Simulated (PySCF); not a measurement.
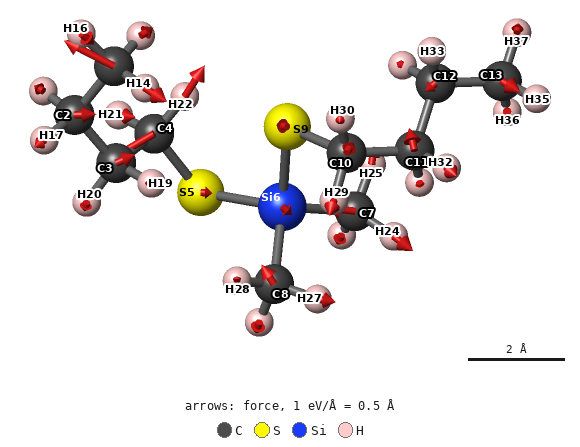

Starting geometry of C10H24S2Si with the computed forces as red arrows. Style: ball-and-stick. Shown at a tilt.

The start comes from GFN2-xTB. Its atoms were then displaced at random by about 0.01 Å.

These are results of PBE0-D3(BJ)/def2-SVP geometry optimisation, gas phase (PySCF 2.14.0, density-fitted response routines), not measurements. 

What follows when this structure is relaxed?

Answer. It isn't relaxed: the largest force vector, on a C atom, is 2.76 eV/Å. The final displacements have little in common with the starting forces (cosine between the two patterns 0.00). Over 12 geometry steps the energy falls by 0.394 eV. The largest move after the best rigid fit is that of an H atom, 1.17 Å. By element the largest moves are H 1.17 Å, C 0.85 Å, S 0.67 Å, Si 0.46 Å. Some distances before and after: C–H 1.056 → 1.099 Å, C–Si 1.917 → 1.874 Å, C–H 1.127 → 1.102 Å, C–C 1.496 → 1.519 Å. Bond angles that change, for instance: H–C–H 111.2° → 106.8°, S–Si–S 108.3° → 105.0°, C–C–H 107.4° → 110.6°. Among other motions, groups turn about S–Si by about 20°. Cost: 9.6 min on 2 threads of Intel(R) Xeon(R) Platinum 8488C, on a shared host.
